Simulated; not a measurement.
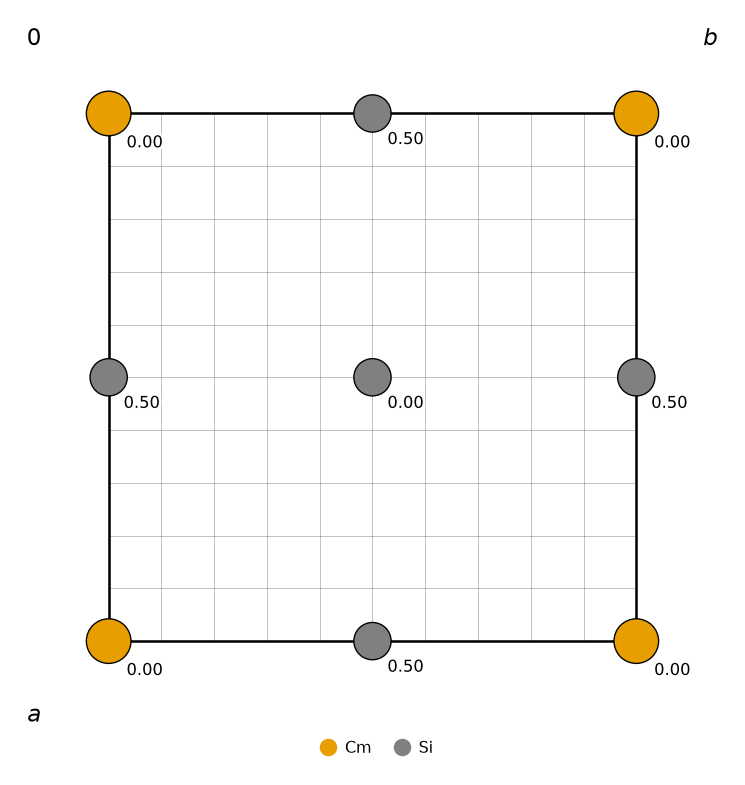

Plan of a unit cell projected along c (a down the page, b across); the numbers are heights as fractions of c, and atoms on the cell's edges are repeated. The grid marks tenths of a and b. Source: the input geometry of an electronic-structure calculation (not necessarily at equilibrium); the starting structure was generated, so it need not be a known form of this composition. Geometry calculated from the standardised cell; symmetry tolerance 0.002 Å.

a = 4.013 Å, b = 4.013 Å, c = 4.013 Å, α = 90.00°, β = 90.00°, γ = 90.00°.

### What does the cell contain?

1 Cm, 3 Si: CmSi3, Z = 1.

### Which space group?

Pm-3m, No. 221, primitive cubic.

### Give the independent sites, coordinates to two places.

| atom | site | symmetry | x | y | z |
| --- | --- | --- | --- | --- | --- |
| Cm | 1a | m-3m | 0.00 | 0.00 | 0.00 |
| Si | 3c | 4/mm.m | 0.00 | 0.50 | 0.50 |

Cost: the PBEsol single point behind this (4 atoms in its input) took 2.6 s of wall time on 4 threads of Arm Neoverse V1, with a peak memory of 0.41 GiB. The host was shared, and the program was a development build.
